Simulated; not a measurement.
# GaSbN₂: a failed or faulty run and its cure

System: GaSbN₂ (slab, 4 atoms in the cell).
Method of the first run: DFT, PBE, dispersion d3bj, plane waves, PAW, PAW set soft_1.

Text and figures count atoms from 1; the logs count them from 0 in places.

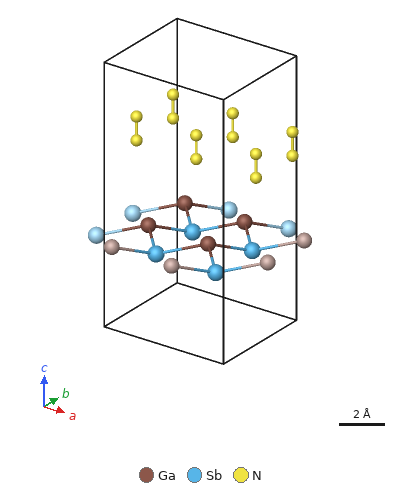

The input geometry (ball-and-stick view of the 2 × 2 repeat of the cell, with the vacuum cut short, seen slightly off an axis; neighbours outside the cell are drawn fainter).

Input file, the first run:
```yaml
crystal:
  lattice:
    - [4.3491655207, 0.0, 0.0]
    - [-2.1745827604, 3.7664878262, 0.0]
    - [0.0, 0.0, 19.2051453226]
  atoms:
    - { symbol: GAx, position: [0.3333333333, 0.6666666667, 0.2449939974] }
    - { symbol: Sb, position: [0.6666666667, 0.3333333333, 0.208277518] }
    - { symbol: "N", position: [1.0, 0.8888888889, 0.4220298876] }
    - { symbol: "N", position: [1.0, 0.8888888889, 0.4793062051] }
basis:
  ecutwfc: 420
kpoints:
  mp_grid: { grid: [6, 6, 1] }
hamiltonian:
  xc: pbe
  pseudopotentials: { kind: paw, paw: { folder: soft_1 } }
  dispersion: d3bj
scf:
  occupations: { method: gaussian, width: 0.05 }
  max_iter: 50
output:
  forces: true
  eigenvalues: true
efield:
  axis: 3
  dipole_correction: true
  ramp_width: 0.04
```

Command:
```bash
dft run input.yaml --threads 1 --pin off --max-ram 3072MiB --backend cpu --events-out ev --progress --plain --runs-dir out
```

Hardware: 1 thread of Arm Neoverse N1, 98 GiB of memory available, shared host.

Output (the first run):
```
Error: YAML parse error: error: line 7 column 17: `GAx` is not an element symbol (H … Og, case-exact)
 --> <input>:7:17
  |
5 |     - [0.0, 0.0, 19.2051453226]
6 |   atoms:
7 |     - { symbol: GAx, position: [0.3333333333, 0.6666666667, 0.2449939974] }
  |                 ^ `GAx` is not an element symbol (H … Og, case-exact)
8 |     - { symbol: Sb, position: [0.6666666667, 0.3333333333, 0.208277518] }
9 |     - { symbol: "N", position: [1.0, 0.8888888889, 0.4220298876] }
  |
```

### What should be changed in this input?

A setting was made wrong on purpose: an unknown element (`crystal.atoms[0].symbol`). The program refused the input: “YAML parse error: error: line 7 column 17: `GAx` is not an element symbol (H … Og, case-exact) --> <input>:7:17 | 5 | - [0.0, 0.0, 19.2051453226] 6 | atoms: 7 | - { symbol: GAx, position: [0.3333333333, 0.6666666667, 0.2449939974] } | ^ `GAx` is not an element symbol (H … Og, case-exact) 8 | - { symbol: Sb, position: …”

A run of the same system that converges differs from this input as follows (lines with − go, lines with + come):
```diff
-    - { symbol: GAx, position: [0.3333333333, 0.6666666667, 0.2449939974] }
+    - { symbol: Ga, position: [0.3333333333, 0.6666666667, 0.2449939974] }
-  max_iter: 50
```

Output, shortened to warnings, some set-up lines, iterations and results (the second run):
```
Basis set: ecut = 420 eV, 6179 PW (Γ), exchange–correlation on 60×60×270 points (8 copies of the dense FFT grid, shifted against one another)
Symmetry: 1 space group operations
k-points: 20 of 36 (time reversal used)
[...]
SCF iter   1: F=—  HF=-11036.482743 eV  |F-HF|=—  |Δ(HF+E_count)|=         —  Δρ=3.71e-2  dr2=2.66e0  ethr=3.10e-3  p=-0.000 e·Å  D=-1.42e-6 V/Å  ΔV_dip=0.00 eV  …
SCF iter   2: F=—  HF=-11035.671258 eV  |F-HF|=—  |Δ(HF+E_count)|=   8.11e-1  Δρ=1.59e-2  dr2=4.03e-1  ethr=3.10e-3  p=0.063 e·Å  D=3.65e-2 V/Å  ΔV_dip=-0.70 eV  …
SCF iter   3: F=—  HF=-11035.604844 eV  |F-HF|=—  |Δ(HF+E_count)|=   6.64e-2  Δρ=4.65e-3  dr2=1.77e-1  ethr=1.06e-3  p=-0.019 e·Å  D=-1.12e-2 V/Å  ΔV_dip=0.22 eV  …
SCF iter   4: F=—  HF=-11035.566302 eV  |F-HF|=—  |Δ(HF+E_count)|=   3.85e-2  Δρ=1.95e-3  dr2=8.93e-3  ethr=4.66e-4  p=0.046 e·Å  D=2.66e-2 V/Å  ΔV_dip=-0.51 eV  …
SCF iter   5: F=—  HF=-11035.565765 eV  |F-HF|=—  |Δ(HF+E_count)|=   5.37e-4  Δρ=5.27e-4  dr2=7.27e-4  ethr=2.35e-5  p=0.036 e·Å  D=2.08e-2 V/Å  ΔV_dip=-0.40 eV  …
SCF iter   6: F=—  HF=-11035.565727 eV  |F-HF|=—  |Δ(HF+E_count)|=   3.80e-5  Δρ=2.55e-4  dr2=2.06e-4  ethr=1.91e-6  p=0.039 e·Å  D=2.22e-2 V/Å  ΔV_dip=-0.43 eV  …
SCF iter   7: F=—  HF=-11035.565752 eV  |F-HF|=—  |Δ(HF+E_count)|=   2.55e-5  Δρ=1.06e-4  dr2=3.18e-5  ethr=5.43e-7  p=0.038 e·Å  D=2.19e-2 V/Å  ΔV_dip=-0.42 eV  …
SCF iter   8: F=—  HF=-11035.565819 eV  |F-HF|=—  |Δ(HF+E_count)|=   6.67e-5  Δρ=3.14e-5  dr2=2.82e-6  ethr=8.37e-8  p=0.038 e·Å  D=2.20e-2 V/Å  ΔV_dip=-0.42 eV  …
SCF iter   9: F=—  HF=-11035.565822 eV  |F-HF|=—  |Δ(HF+E_count)|=   2.52e-6  Δρ=1.12e-5  dr2=3.87e-7  ethr=7.42e-9  p=0.038 e·Å  D=2.20e-2 V/Å  ΔV_dip=-0.42 eV  …
SCF iter  10: F=-11035.565822 eV  HF=-11035.565822 eV  |F-HF|=1.64e-8  |Δ(HF+E_count)|=   4.45e-7  Δρ=2.21e-6  dr2=2.25e-8  ethr=2.63e-10  p=0.038 e·Å  D=2.20e-2 V/Å  …
SCF 1 converged in 10 iterations: F = -11035.565822 eV  dr2 = 2.25e-8
SCF converged after 10 iterations
Free energy (F): -11035.565822 eV
Harris-Foulkes:  -11035.565822 eV  (|F-HF|=1.64e-8)
Internal energy: -11035.565822 eV  (E = F + TS)
E sigma→0 (E₀):  -11035.565822 eV
Fermi energy:    -1.487387 eV
Dipole field:    D = 0.021980 V/Å  (p = 0.038214 e·Å, saw-weighted, corrected)
Work function:   Φ+ = 4.2396 eV   Φ− = 4.6617 eV
Levels:          The Fermi level and band energies are counted from a zero that moves with the ramp; work functions are not
--- Per-component energies (eV) ---
  E_band       = -637.415138
  E_kinetic    = 518.810359
  E_local      = -15915.043364  (includes V_loc(G=0)·N_el)
  E_nonlocal   = 369.710374
  E_hartree    = 7738.313300
  E_xc         = -273.918935
  E_vxc        = -287.260382  (∫ρ·V_xc dr)
  E_paw        = -6789.349460  (= ΣΔE_a)
  E_vpaw       = -801.204597  (= ΣTr[D̂ρ^β])
  E_aug_tail   = 0.001579  (compensation charges beyond the density's cutoff)
  E_efield     = 0.000420  (sawtooth field / dipole correction)
  E_vefield    = 0.949914  (∫n·V_field dr)
  E_ewald      = 3316.291620
  E_disp       = -0.381716  (pairwise vdW)
  E_smearing   = -0.000000  (= −TS)
  E_closure    = -0.000000  (closes the sum)
  Σ components = -11035.565822   (vs F -11035.565822, Δ=0.00e0)
--- Forces (eV/Å), atoms counted from 1 ---
  atom   1  Ga     0.00058183    -0.00024341     0.01813724
  atom   2  Sb     0.00202172    -0.00850985     0.01347935
  atom   3  N     -0.00335298     0.01363832    -0.39166266
  atom   4  N      0.00074945    -0.00488594     0.36006555
  max |Σ_I F_I| component: 1.95e-5 eV/Å
```

The two runs side by side:

| quantity | the first run | the second run |
| --- | --- | --- |
| outcome | refused | converged |
| free energy per atom (eV) | – | −2758.8915 |
| gap on the mesh (eV) | – | 0.94 |
| work function (eV) | – | 4.24 |
| largest force (eV/Å) | – | 0.392 |
| SCF iterations | – | 10 |
| irreducible k-points | – | 20 |
| plane waves at Γ | – | 6179 |
